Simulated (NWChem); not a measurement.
**Energy and gradient calculation of TaHClO$_{2}$F**

The run: energy and gradient calculation of TaHClO$_{2}$F. Method and program: PBE0/def2-SVP, RKS, core potentials def2-SVP (NWChem 7.3.0).

The geometry comes from this level: PBE0-D4/def2-TZVP.

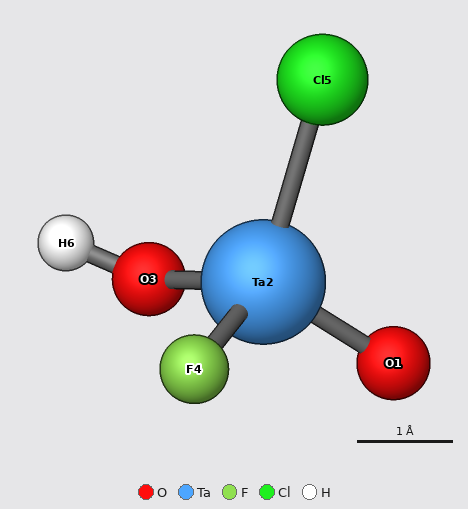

The input geometry (ball-and-stick view, seen at a tilt; atoms are numbered from 1 in the order of the input). Sticks mark near contacts. Bond lengths as drawn: Cl–Ta 2.30 Å, F–Ta 1.87 Å, H–O 0.96 Å and O–Ta 1.71 to 1.89 Å.

### Input file
```
start job
title "ClFHO2Ta PBE0"
memory 2200 mb

geometry units angstrom noautosym nocenter noautoz
   O       -1.833300      -0.381600       0.669100
   Ta      -0.398500       0.006200      -0.173900
   O        1.014900      -0.529300       0.960700
   F       -0.372800      -0.947800      -1.785100
   Cl      -0.335000       2.271300      -0.575400
   H        1.966900      -0.482900       0.858300
end

basis spherical bse
   O library def2-SVP
   Ta library def2-SVP
   F library def2-SVP
   Cl library def2-SVP
   H library def2-SVP
end

ecp bse
   Ta library def2-SVP
end

dft
   xc pbe0
   mult 1
   grid fine
   convergence energy 1e-08
   iterations 100
   mulliken
   noprint "final vectors analysis"
end

task dft gradient
```

Run on 1 thread of Intel Xeon (Sapphire Rapids), 16 GiB of memory available, shared host.

Launched with:
```bash
nwchem job.nw > job.out
```

### The program's output
```
Northwest Computational Chemistry Package (NWChem) 7.3.0
             --------------------------------------------------------

           Job information
           ---------------

    nwchem branch   = 7.3.0
    use scalapack   = T
    input           = job.nw
    prefix          = job.
    data base       = ./job.db
    status          = startup
    nproc           =        1

           Memory information
           ------------------

    heap     =     72089596 doubles =      550.0 Mbytes
    stack    =     72089601 doubles =      550.0 Mbytes
    global   =    144179200 doubles =     1100.0 Mbytes (distinct from heap & stack)
    total    =    288358397 doubles =     2200.0 Mbytes
    verify   = yes
    hardfail = no

           Directory information
           ---------------------

  0 permanent = .
  0 scratch   = .

                                NWChem Input Module
                                -------------------

                                   ClFHO2Ta PBE0
                                   -------------

 Scaling coordinates for geometry "geometry" by  1.889725989
 (inverse scale =  0.529177249)

                             Geometry "geometry" -> ""
                             -------------------------

 Output coordinates in angstroms (scale by  1.889725989 to convert to a.u.)

  No.       Tag          Charge          X              Y              Z
 ---- ---------------- ---------- -------------- -------------- --------------
    1 O                    8.0000    -1.83330000    -0.38160000     0.66910000
    2 Ta                  73.0000    -0.39850000     0.00620000    -0.17390000
    3 O                    8.0000     1.01490000    -0.52930000     0.96070000
    4 F                    9.0000    -0.37280000    -0.94780000    -1.78510000
    5 Cl                  17.0000    -0.33500000     2.27130000    -0.57540000
    6 H                    1.0000     1.96690000    -0.48290000     0.85830000

      Atomic Mass
      -----------

      O                 15.994910
      Ta               180.948000
      F                 18.998400
      Cl                34.968850
      H                  1.007825

 Effective nuclear repulsion energy (a.u.)     942.6401574168

            Nuclear Dipole moment (a.u.)
            ----------------------------
        X                 Y               Z
 ---------------- ---------------- ----------------
   -80.7309839581    43.0184782944   -46.5736197967

            XYZ format geometry
            -------------------
     6
 geometry
 O                    -1.83330000    -0.38160000     0.66910000
 Ta                   -0.39850000     0.00620000    -0.17390000
 O                     1.01490000    -0.52930000     0.96070000
 F                    -0.37280000    -0.94780000    -1.78510000
 Cl                   -0.33500000     2.27130000    -0.57540000
 H                     1.96690000    -0.48290000     0.85830000

 ==============================================================================
                                internuclear distances
 ------------------------------------------------------------------------------
       center one      |      center two      | atomic units |  angstroms
 ------------------------------------------------------------------------------
    2 Ta               |   1 O                |     3.22899  |     1.70871
    3 O                |   2 Ta               |     3.57142  |     1.88991
    4 F                |   2 Ta               |     3.53876  |     1.87263
    5 Cl               |   2 Ta               |     4.34880  |     2.30128
    6 H                |   3 O                |     1.81152  |     0.95862
 ------------------------------------------------------------------------------
                         number of included internuclear distances:          5
 ==============================================================================

 ==============================================================================
                                 internuclear angles
 ------------------------------------------------------------------------------
        center 1       |       center 2       |       center 3       |  degrees
 ------------------------------------------------------------------------------
    1 O                |   2 Ta               |   3 O                |   105.51
    1 O                |   2 Ta               |   4 F                |   108.69
    1 O                |   2 Ta               |   5 Cl               |   109.43
    3 O                |   2 Ta               |   4 F                |   111.22
    3 O                |   2 Ta               |   5 Cl               |   111.28
    4 F                |   2 Ta               |   5 Cl               |   110.55
    2 Ta               |   3 O                |   6 H                |   131.67
 ------------------------------------------------------------------------------
                            number of included internuclear angles:          7
 ==============================================================================

                      Basis "ao basis" -> "" (spherical)
                      -----
  [basis functions not shown]

 Summary of "ao basis" -> "" (spherical)
 ------------------------------------------------------------------------------
       Tag                 Description            Shells   Functions and Types
 ---------------- ------------------------------  ------  ---------------------
 O                          def2-SVP                 6       14   3s2p1d
 Ta                         def2-SVP                12       32   6s3p2d1f
 F                          def2-SVP                 6       14   3s2p1d
 Cl                         def2-SVP                 8       18   4s3p1d
 H                          def2-SVP                 3        5   2s1p

                 ECP       "ecp basis" -> "" (cartesian)
                -----
  [basis functions not shown]

                                 NWChem DFT Module
                                 -----------------

                                   ClFHO2Ta PBE0

 Summary of "ao basis" -> "ao basis" (spherical)
 ------------------------------------------------------------------------------
       Tag                 Description            Shells   Functions and Types
 ---------------- ------------------------------  ------  ---------------------
 O                          def2-SVP                 6       14   3s2p1d
 Ta                         def2-SVP                12       32   6s3p2d1f
 F                          def2-SVP                 6       14   3s2p1d
 Cl                         def2-SVP                 8       18   4s3p1d
 H                          def2-SVP                 3        5   2s1p

  Caching 1-el integrals
  itol2e modified to match energy
  convergence criterion.
  tol_rho modified to match energy
  convergence criterion.

            General Information
            -------------------
          SCF calculation type: DFT
          Wavefunction type:  closed shell.
          No. of atoms     :     6
          No. of electrons :    56
           Alpha electrons :    28
            Beta electrons :    28
          Charge           :     0
          Spin multiplicity:     1
          Use of symmetry is: off; symmetry adaption is: off
          Maximum number of iterations: 100
          AO basis - number of functions:    97
                     number of shells:    41
          Convergence on energy requested:  1.00D-08
          Convergence on density requested:  1.00D-05
          Convergence on gradient requested:  5.00D-04

              XC Information
              --------------
                         PBE0 Method XC Functional
                     Hartree-Fock (Exact) Exchange  0.250
          PerdewBurkeErnzerhof Exchange Functional  0.750
            Perdew 1991 LDA Correlation Functional  1.000 local
           PerdewBurkeErnz. Correlation Functional  1.000 non-local

             Grid Information
             ----------------
          Grid used for XC integration:  fine
          Radial quadrature: Mura-Knowles
          Angular quadrature: Lebedev.
          Tag              B.-S. Rad. Rad. Pts. Rad. Cut. Ang. Pts.
          ---              ---------- --------- --------- ---------
          O                   0.60       70          11.0       590
          Ta                  1.45      141          10.0       974
          F                   0.50       70          10.0       590
          Cl                  1.00      123          11.0       770
          H                   0.35       60          11.0       590
          Grid pruning is: on
          Number of quadrature shells:   534
          Spatial weights used:  Erf1

          Convergence Information
          -----------------------
          Convergence aids based upon iterative change in
          total energy or number of iterations.
          Levelshifting, if invoked, occurs when the
          HOMO/LUMO gap drops below (HL_TOL):  1.00D-02
          DIIS, if invoked, will attempt to extrapolate
          using up to (NFOCK): 10 stored Fock matrices.

                    Damping( 0%)  Levelshifting(0.5)       DIIS
                  --------------- ------------------- ---------------
          dE  on:    start            ASAP                start
          dE off:    2 iters        100 iters           100 iters

      Screening Tolerance Information
      -------------------------------
          Density screening/tol_rho:  1.00D-11
          AO Gaussian exp screening on grid/accAOfunc:  18
          CD Gaussian exp screening on grid/accCDfunc:  20
          XC Gaussian exp screening on grid/accXCfunc:  20
          Schwarz screening/accCoul:  1.00D-09

      Superposition of Atomic Density Guess
      -------------------------------------

 Sum of atomic energies:        -770.41627220

      Non-variational initial energy
      ------------------------------

 Total energy =    -764.896235
 1-e energy   =   -1592.894323
 2-e energy   =     567.642361
 HOMO         =      -0.452660
 LUMO         =      -0.017040

   Time after variat. SCF:      0.6

     ---------------------------------------------
      Total Density - Mulliken Population Analysis
     ---------------------------------------------

    Atom       Charge   Shell Charges
 -----------   ------   -------------------------------------------------------
    1 O    8     9.15   1.99  1.16  0.73  3.26  2.00  0.01
    2 Ta  13    10.20   0.03 -0.32  1.77  0.54  0.30  0.04  5.48  0.59  0.13  1.23  0.24  0.16
    3 O    8     8.86   1.99  1.10  0.66  3.14  1.97  0.00
    4 F    9     9.65   1.99  1.15  0.80  3.55  2.15  0.00
    5 Cl  17    17.50   2.00  1.99  1.23  0.73  5.94  2.19  3.41  0.01
    6 H    1     0.64   0.52  0.06  0.06
   Time prior to 1st pass:      0.6

 Grid_pts file          = ./job.gridpts.0
 Record size in doubles =  12289        No. of grid_pts per rec  =   3070
 Max. records in memory =    188        Max. recs in file   = *********

           Memory utilization after 1st SCF pass:
           Heap Space remaining (MW):       36.21            36205100
          Stack Space remaining (MW):       72.09            72088932

   convergence    iter        energy       DeltaE   RMS-Dens  Diis-err    time
 ---------------- ----- ----------------- --------- --------- ---------  ------
 d= 0,ls=0.0,diis     1   -767.1834733578 -1.03D+03  4.67D-02  3.41D+00     2.4
 d= 0,ls=0.0,diis     2   -761.8855426049  5.30D+00  3.76D-02  4.61D+01     4.1
 d= 0,ls=0.0,diis     3   -767.5388864753 -5.65D+00  7.44D-03  7.43D-01     5.8
 d= 0,ls=0.0,diis     4   -767.5701813304 -3.13D-02  2.89D-03  4.52D-01     7.5
 d= 0,ls=0.0,diis     5   -767.6129323856 -4.28D-02  5.64D-04  8.30D-03     9.3
  Resetting Diis
 d= 0,ls=0.0,diis     6   -767.6135748546 -6.42D-04  2.57D-04  2.97D-03    11.1
 d= 0,ls=0.0,diis     7   -767.6138422463 -2.67D-04  3.72D-04  4.64D-04    12.9
 d= 0,ls=0.0,diis     8   -767.6135616668  2.81D-04  2.86D-04  3.30D-03    14.7
 d= 0,ls=0.0,diis     9   -767.6138837213 -3.22D-04  3.36D-05  3.97D-05    16.5
 d= 0,ls=0.0,diis    10   -767.6138874701 -3.75D-06  5.43D-06  8.90D-07    18.3
 d= 0,ls=0.0,diis    11   -767.6138875569 -8.68D-08  1.11D-06  1.43D-08    20.1
 d= 0,ls=0.0,diis    12   -767.6138875583 -1.36D-09  4.35D-07  5.17D-09    21.9

         Total DFT energy =     -767.613887558288
      One electron energy =    -1596.180798763971
           Coulomb energy =      630.828233445907
    Exchange-Corr. energy =      -62.617049055271
 Nuclear repulsion energy =      260.355726815046

 Numeric. integr. density =       55.999999279642

     Total iterative time =     21.3s

     ---------------------------------------------
      Total Density - Mulliken Population Analysis
     ---------------------------------------------

    Atom       Charge   Shell Charges
 -----------   ------   -------------------------------------------------------
    1 O    8     8.32   1.99  1.12  0.77  2.76  1.68  0.01
    2 Ta  13    11.88   0.04 -0.33  1.85  0.48  0.35 -0.02  5.57  0.57  0.23  2.51  0.41  0.22
    3 O    8     8.43   1.99  1.06  0.68  2.87  1.81  0.01
    4 F    9     9.34   1.99  1.13  0.82  3.32  2.07  0.00
    5 Cl  17    17.27   2.00  1.99  1.26  0.71  5.93  2.14  3.22  0.02
    6 H    1     0.77   0.66  0.03  0.07

     -------------------------------------------
      Total Density - Lowdin Population Analysis
     -------------------------------------------

    Atom       Charge   Shell Charges
 -----------   ------   -------------------------------------------------------
    1 O    8     8.13   1.98  0.97  0.69  2.63  1.85  0.02
    2 Ta  13    12.87   0.00  0.03  1.09  0.79  0.35  0.13  4.94  1.27  0.46  2.34  1.05  0.43
    3 O    8     8.11   1.97  0.87  0.59  2.71  1.95  0.01
    4 F    9     9.13   1.98  1.02  0.77  3.20  2.16  0.00
    5 Cl  17    16.88   2.00  1.96  1.02  0.74  5.82  2.26  3.06  0.01
    6 H    1     0.88   0.54  0.15  0.19

 center of mass
 --------------
 x =  -0.71954882 y =   0.33492530 z =  -0.41311313

 moments of inertia (a.u.)
 ------------------
        1012.583959911432           2.217246158079         -26.063589154205
           2.217246158079         564.374352727950          57.162220841517
         -26.063589154205          57.162220841517         952.366632843112

     Multipole analysis of the density
     ---------------------------------

     L   x y z        total         alpha         beta         nuclear
     -   - - -        -----         -----         ----         -------
     0   0 0 0      0.000000    -28.000000    -28.000000     56.000000

     1   1 0 0      1.427522     18.487579     18.487579    -35.547636
     1   0 1 0      0.078976    -21.118262    -21.118262     42.315500
     1   0 0 1     -0.171373     13.342423     13.342423    -26.856219

     2   2 0 0    -37.401322    -97.656635    -97.656635    157.911948
     2   1 1 0     -1.257580     16.222571     16.222571    -33.702721
     2   1 0 1      1.956266    -16.595390    -16.595390     35.147047
     2   0 2 0    -40.666132   -197.858699   -197.858699    355.051265
     2   0 1 1     -0.015815     24.149000     24.149000    -48.313816
     2   0 0 2    -41.277613   -103.492168   -103.492168    165.706722

            General Information
            -------------------
          SCF calculation type: DFT
          Wavefunction type:  closed shell.
          No. of atoms     :     6
          No. of electrons :    56
           Alpha electrons :    28
            Beta electrons :    28
          Charge           :     0
          Spin multiplicity:     1
          Use of symmetry is: off; symmetry adaption is: off
          Maximum number of iterations: 100
          AO basis - number of functions:    97
                     number of shells:    41
          Convergence on energy requested:  1.00D-08
          Convergence on density requested:  1.00D-05
          Convergence on gradient requested:  5.00D-04

              XC Information
              --------------
                         PBE0 Method XC Functional
                     Hartree-Fock (Exact) Exchange  0.250
          PerdewBurkeErnzerhof Exchange Functional  0.750
            Perdew 1991 LDA Correlation Functional  1.000 local
           PerdewBurkeErnz. Correlation Functional  1.000 non-local

             Grid Information
             ----------------
          Grid used for XC integration:  fine
          Radial quadrature: Mura-Knowles
          Angular quadrature: Lebedev.
          Tag              B.-S. Rad. Rad. Pts. Rad. Cut. Ang. Pts.
          ---              ---------- --------- --------- ---------
          O                   0.60       70          11.0       590
          Ta                  1.45      141          10.0       974
          F                   0.50       70          10.0       590
          Cl                  1.00      123          11.0       770
          H                   0.35       60          11.0       590
          Grid pruning is: on
          Number of quadrature shells:   534
          Spatial weights used:  Erf1

          Convergence Information
          -----------------------
          Convergence aids based upon iterative change in
          total energy or number of iterations.
          Levelshifting, if invoked, occurs when the
          HOMO/LUMO gap drops below (HL_TOL):  1.00D-02
          DIIS, if invoked, will attempt to extrapolate
          using up to (NFOCK): 10 stored Fock matrices.

                    Damping( 0%)  Levelshifting(0.5)       DIIS
                  --------------- ------------------- ---------------
          dE  on:    start            ASAP                start
          dE off:    2 iters        100 iters           100 iters

      Screening Tolerance Information
      -------------------------------
          Density screening/tol_rho:  1.00D-11
          AO Gaussian exp screening on grid/accAOfunc:  18
          CD Gaussian exp screening on grid/accCDfunc:  20
          XC Gaussian exp screening on grid/accXCfunc:  20
          Schwarz screening/accCoul:  1.00D-09

                            NWChem DFT Gradient Module
                            --------------------------

                                   ClFHO2Ta PBE0

  charge          =   0.00
  wavefunction    = closed shell

                         DFT ENERGY GRADIENTS

    atom               coordinates                        gradient
                 x          y          z           x          y          z
   1 O      -3.464435  -0.721119   1.264416    0.001359   0.000441  -0.000831
   2 Ta     -0.753056   0.011716  -0.328623   -0.000149   0.000583  -0.001767
   3 O       1.917883  -1.000232   1.815460    0.003229   0.000240  -0.000783
   4 F      -0.704490  -1.791082  -3.373350    0.000370   0.002685   0.003560
   5 Cl     -0.633058   4.292135  -1.087348    0.000209  -0.004295   0.000350
   6 H       3.716902  -0.912549   1.621952   -0.005018   0.000345  -0.000529

                 ----------------------------------------
                 |  Time  |  1-e(secs)   |  2-e(secs)   |
                 ----------------------------------------
                 |  CPU   |       0.05   |       6.59   |
                 ----------------------------------------
                 |  WALL  |       0.05   |       6.59   |
                 ----------------------------------------

 Task  times  cpu:       29.9s     wall:       29.9s
 Total times  cpu:       29.9s     wall:       29.9s
```

### Results in brief

```json
{"quantity": "outcome", "value": "converged"}
{"quantity": "total energy", "value": "−767.613888 hartree"}
{"quantity": "basis functions", "value": "97"}
{"quantity": "largest force", "value": "0.260 eV/Å"}
{"quantity": "dipole moment", "value": "3.66 D"}
{"quantity": "wall time", "value": "31 s"}
{"quantity": "peak memory", "value": "0.13 GiB"}
```
